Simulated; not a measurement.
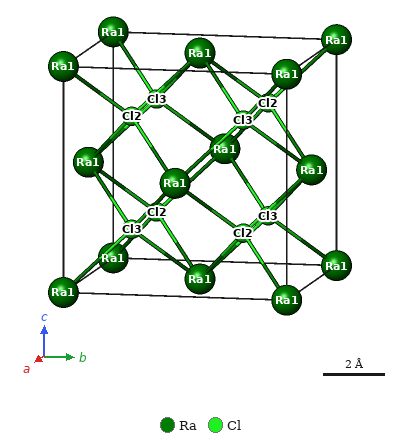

Figure 1. The structure (ball-and-stick view of the cell 4 times as large as that of the calculation, set on its symmetry axes, seen slightly off an axis; atoms are numbered from 1 in the order of the input). Near neighbours in the crystal (not all of them lie inside the picture): Ra has 8 Cl at 3.29 Å; Cl has 4 Ra at 3.29 Å.

## Single-point calculation of RaCl$_{2}$

RaCl$_{2}$ (Fm-3m, 3 atoms in the cell), computed with DFT PBEsol, scalar-relativistic, plane waves, PAW, no spin polarisation.

The structure was built on a prototype by a generator; it need not be a known phase. Figures and captions count atoms from 1; the log counts them from 0 in places.

**Output**
```
Engine: dft, aarch64-unknown-linux-gnu
Pseudopotentials: kind: paw
Pseudopotential: Ra, paw, valence charge 20, recommended cutoff 540 eV (normal), Ra.paw
Pseudopotential: Cl, paw, valence charge 7, recommended cutoff 420 eV (normal), Cl.paw
Functional definition: PBEsol
  exchange = pbesol_x
  correlation = pbesol_c
Crystal: 3 atoms, lattice volume = 110.034 Å³
Basis set: ecut = 600 eV, 3695 PW (Γ), exchange–correlation on 100×100×100 points (8 copies of the dense FFT grid, shifted against one another)
Bands: 21, of which v1, the nominal top of the filled ones, is band 17 counted from 1 (16 counted from 0)
Symmetry: 48 space group operations
Space group: Fm-3m (ITA 225), of the structure as read, at distance tolerance 4.8e-5 Å
k-points: 8 of 64
Non-local potential: Ra, projectors of the file, l = 0: 3, l = 1: 3, l = 2: 3, l = 3: 3
Non-local potential: Cl, projectors of the file, l = 0: 2, l = 1: 2, l = 2: 2
PAW form: soft (Blöchl's): semilocal exchange-correlation on the pseudo side does not see the compensation charge
PAW frozen core: Ra, regenerated for the run's functional, and the local potential with it (the file was generated under x = pbe(κ = 0.804, μ = 0.2195149727645171), c = pbe(β = 0.06672455060314922))
PAW frozen core: Cl, regenerated for the run's functional, and the local potential with it (the file was generated under x = pbe(κ = 0.804, μ = 0.2195149727645171), c = pbe(β = 0.06672455060314922))
PAW one-centre angular grid: Ra, 590 points (default); XC on 64 Gauss nodes
PAW one-centre angular grid: Cl, 110 points (default); XC on 64 Gauss nodes
Initial density: superposition of atomic densities (chi_scale 0.1, normalization cell, long waves kept (reshape's long-wave potential 0.00 eV rms))
Initial wavefunctions: pseudopotential atomic-orbital guess
Functional: x = pbesol(κ = 0.804, μ = 0.12345679012345678), c = pbesol(β = 0.046)
SCF iter   1: F=—  HF=-17317.282323 eV  |F-HF|=—  |Δ(HF+E_count)|=         —  Δρ=5.30e-2  dr2=6.76e0  ethr=3.10e-3  ⟨swp⟩=9.2  Hψ=1081  notcnv=0
preconditioner: auto → none  [insulator: Δε(μ)=3.457 eV  Ē_g=11.199 eV  σ=0.100 eV  W_gap=1.00  n_scr=14 (ndim 8)  ℏωp=16.6 eV  f_vac=0.064  D(μ)=0.00/eV (n_scr^D=0)  ε∞_Penn≈3.2]
SCF iter   2: F=—  HF=-17314.669921 eV  |F-HF|=—  |Δ(HF+E_count)|=    2.61e0  Δρ=1.86e-2  dr2=5.27e-1  ethr=3.10e-3  ⟨swp⟩=4.9  Hψ=531  notcnv=0
SCF iter   3: F=—  HF=-17314.519329 eV  |F-HF|=—  |Δ(HF+E_count)|=   1.51e-1  Δρ=5.73e-3  dr2=3.44e-2  ethr=1.55e-3  ⟨swp⟩=2.2  Hψ=295  notcnv=0
SCF iter   4: F=—  HF=-17314.523630 eV  |F-HF|=—  |Δ(HF+E_count)|=   4.30e-3  Δρ=1.62e-3  dr2=2.30e-3  ethr=1.01e-4  ⟨swp⟩=2.0  Hψ=295  notcnv=0
SCF iter   5: F=—  HF=-17314.526116 eV  |F-HF|=—  |Δ(HF+E_count)|=   2.49e-3  Δρ=2.86e-4  dr2=6.17e-5  ethr=6.76e-6  ⟨swp⟩=2.1  Hψ=276  notcnv=0
SCF iter   6: F=—  HF=-17314.526237 eV  |F-HF|=—  |Δ(HF+E_count)|=   1.21e-4  Δρ=3.66e-5  dr2=4.49e-7  ethr=1.82e-7  ⟨swp⟩=2.0  Hψ=248  notcnv=0
SCF iter   7: F=-17314.526237 eV  HF=-17314.526237 eV  |F-HF|=1.48e-8  |Δ(HF+E_count)|=   8.07e-8  Δρ=3.19e-6  dr2=6.07e-9  ethr=2.94e-10  ⟨swp⟩=10.2  Hψ=1197  notcnv=0
SCF 1 converged in 7 iterations: F = -17314.526237 eV  dr2 = 6.07e-9
  greatest PAW one-centre occupation: 0.994 electrons in one spin orbital (limit 2), on the Ra atom at site 0 (counted from 0), in its partial waves of l = 2
```

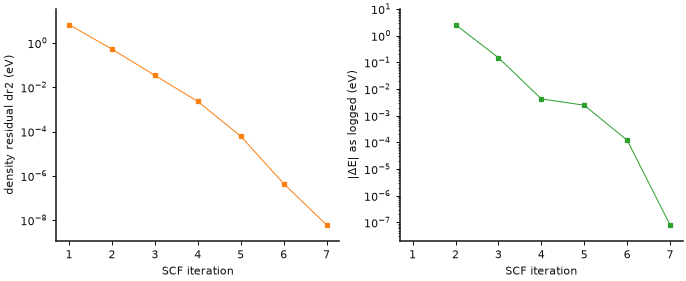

Figure 2. Convergence of the self-consistent field: density residual dr2 and size of the energy change against the SCF iteration. The residual falls at every step.

```
SCF converged after 7 iterations
Free energy (F): -17314.526237 eV
Harris-Foulkes:  -17314.526237 eV  (|F-HF|=1.48e-8)
Internal energy: -17314.526237 eV  (E = F + TS)
E sigma→0 (E₀):  -17314.526237 eV
Fermi energy:    5.455759 eV
--- Per-component energies (eV) ---
  E_band       = -668.716378
  E_kinetic    = 646.048398
  E_local      = -3934.624539  (includes V_loc(G=0)·N_el)
  E_nonlocal   = 545.822383
  E_hartree    = 1464.803056
  E_xc         = -806.104623
  E_vxc        = -438.659329  (∫ρ·V_xc dr)
  E_paw        = -12543.570468  (= ΣΔE_a)
  E_vpaw       = -416.908624  (= ΣTr[D̂ρ^β])
  E_aug_tail   = 0.000238  (compensation charges beyond the density's cutoff)
  E_ewald      = -2687.275761
  E_core_change = 0.375079  (= ΣΔE_core)
  E_smearing   = -0.000000  (= −TS)
  E_closure    = -0.000000  (closes the sum)
  Σ components = -17314.526237   (vs F -17314.526237, Δ=0.00e0)
--- Forces (eV/Å), atoms counted from 1 ---
  atom   1  Ra    -0.00000000     0.00000000     0.00000000
  atom   2  Cl    -0.00000000     0.00000000    -0.00000000
  atom   3  Cl     0.00000000    -0.00000000     0.00000000
  max |Σ_I F_I| component: 4.63e-18 eV/Å
--- Stress (GPa, compression-positive) ---
       -2.018201       0.000000       0.000000
       -0.000000      -2.018201      -0.000000
       -0.000000       0.000000      -2.018201
  P = ⅓ Tr σ = -2.0182 GPa (-20.182 kbar)
--- Band table (eV; the first three rows and the last of 8) ---
  k-point 0: bands = ["-57.8035", "-57.8035", "-57.7991", "-57.7991", "-57.7991", "-23.8306", "-9.5063", "-9.0978", "-5.5359", "-5.5359", "-5.5359", "1.5520", "1.5520", "1.5520", "2.9279", "2.9279", "2.9279", "7.9112", "9.3583", "9.3583", "12.5051"]
  k-point 1: bands = ["-57.8035", "-57.8035", "-57.7991", "-57.7991", "-57.7991", "-23.8280", "-9.5174", "-9.1772", "-5.5603", "-5.5603", "-5.4370", "1.7418", "1.7418", "1.9571", "2.4698", "2.7757", "2.7757", "8.9756", "9.6645", "9.6645", "11.0408"]
  k-point 2: bands = ["-57.8035", "-57.8035", "-57.7991", "-57.7991", "-57.7991", "-23.8254", "-9.4708", "-9.3191", "-5.5841", "-5.5841", "-5.3193", "1.9729", "1.9729", "2.0769", "2.3849", "2.5970", "2.5970", "9.9323", "9.9323", "10.2958", "10.3169"]
  k-point 7: bands = ["-57.8035", "-57.8035", "-57.7991", "-57.7991", "-57.7991", "-23.8237", "-9.4230", "-9.4230", "-5.6537", "-5.3992", "-5.3992", "1.4158", "1.9330", "2.4455", "2.4455", "2.8286", "2.9340", "9.1915", "10.2460", "10.2460", "10.2924"]
```

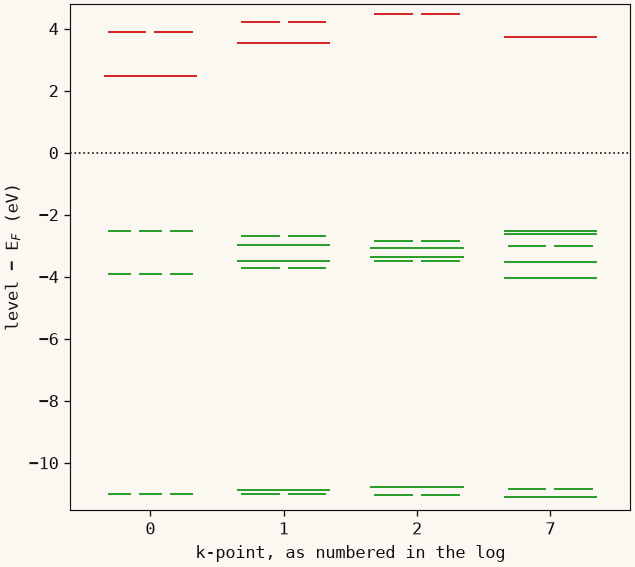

Figure 3. Kohn–Sham levels near the Fermi level (dotted) at the few k-points that the log prints; levels within 0.02 eV of each other stand side by side. Among these points the highest filled and lowest empty levels are 4.98 eV apart; the gap on the full mesh, 4.91 eV, has an edge at a point that isn't printed.

The run was set up as follows.

**Input file**
```yaml
crystal:
  lattice:
    - [0.0, 3.8033498156, 3.8033498156]
    - [3.8033498156, 0.0, 3.8033498156]
    - [3.8033498156, 3.8033498156, 0.0]
  atoms:
    - { symbol: Ra, position: [0.0, 0.0, 0.0] }
    - { symbol: Cl, position: [0.25, 0.25, 0.25] }
    - { symbol: Cl, position: [0.75, 0.75, 0.75] }
basis:
  ecutwfc: 600
  ecutrho_ratio: 5
kpoints:
  mp_grid: { grid: [4, 4, 4] }
hamiltonian:
  xc: pbesol
scf:
  occupations: { method: gaussian, width: 0.1 }
output:
  forces: true
  stress: true
  eigenvalues: true
```

Launched with:
```bash
dft run input.yaml --threads 2 --pin off --max-ram 4096MiB --backend cpu --events-out ev --progress --plain --runs-dir out
```

**Results in brief**

- outcome: converged
- space group (tolerance 0.01 Å): Fm-3m (225)
- electrons treated: 34
- free energy: −17314.5262 eV
- Fermi energy: 5.456 eV
- gap on the k-point mesh: 4.91 eV
- pressure: −2.02 GPa
- largest force (length of the vector): under 0.001 eV/Å
- hardware: 2 threads of Arm Neoverse V1, 24 GiB of memory available, shared host
- wall time: 2 s (CPU time 3.4 s)
- peak memory: 0.55 GiB

**Remarks**

Spin–orbit coupling is left out, which matters for Ra.
